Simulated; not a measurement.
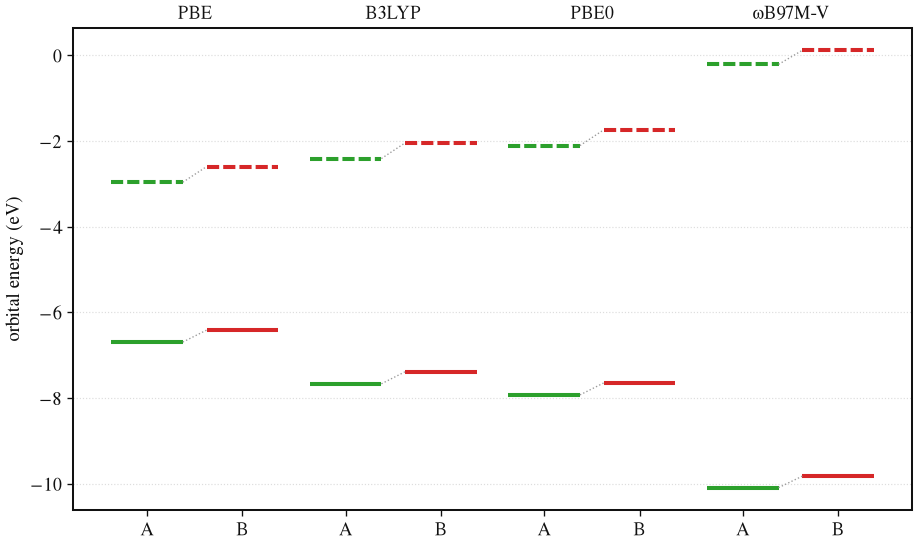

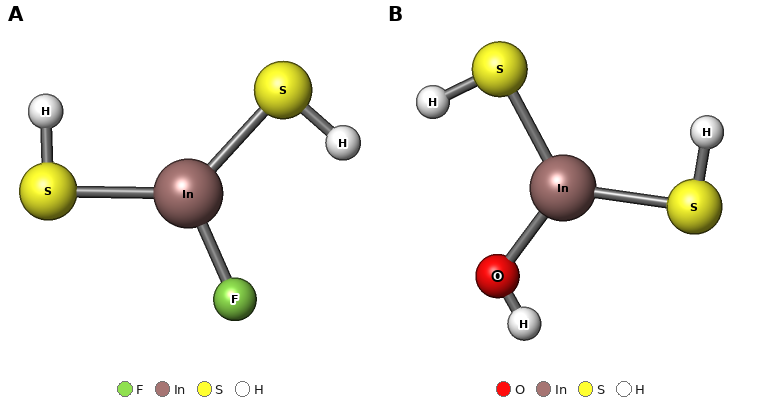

One change: A, InH₂S₂F (SMILES [F][In]([SH])[SH]), becomes B, InH₃S₂O (SMILES [OH][In]([SH])[SH]). F on In is replaced by OH. HOMO (solid) and LUMO (dashed) computed in def2-TZVPP at PBE0-D4/def2-TZVP geometries, both minima by their frequencies, gas phase. Empty levels above zero depend strongly on the basis.

Question: What does the change do to HOMO and LUMO?

Answer: PBE: the HOMO rises by 0.28 eV, the LUMO rises by 0.37 eV, and the separation goes from 3.73 to 3.82 eV. B3LYP: the HOMO rises by 0.28 eV, the LUMO rises by 0.37 eV, and the separation goes from 5.26 to 5.34 eV. PBE0: the HOMO rises by 0.28 eV, the LUMO rises by 0.37 eV, and the separation goes from 5.82 to 5.91 eV. ωB97M-V: the HOMO rises by 0.27 eV, the LUMO rises by 0.33 eV, and the separation goes from 9.88 to 9.94 eV.

Question: Do the functionals agree on the effect?

Answer: They agree on the direction for both levels; the HOMO shift lies between 0.27 and 0.28 eV and the LUMO shift between 0.33 and 0.37 eV, while the separations themselves differ by up to 6.2 eV between functionals.

Known limits of this run: core potentials past krypton; spin-orbit coupling is left out, and with In it can shift these values.
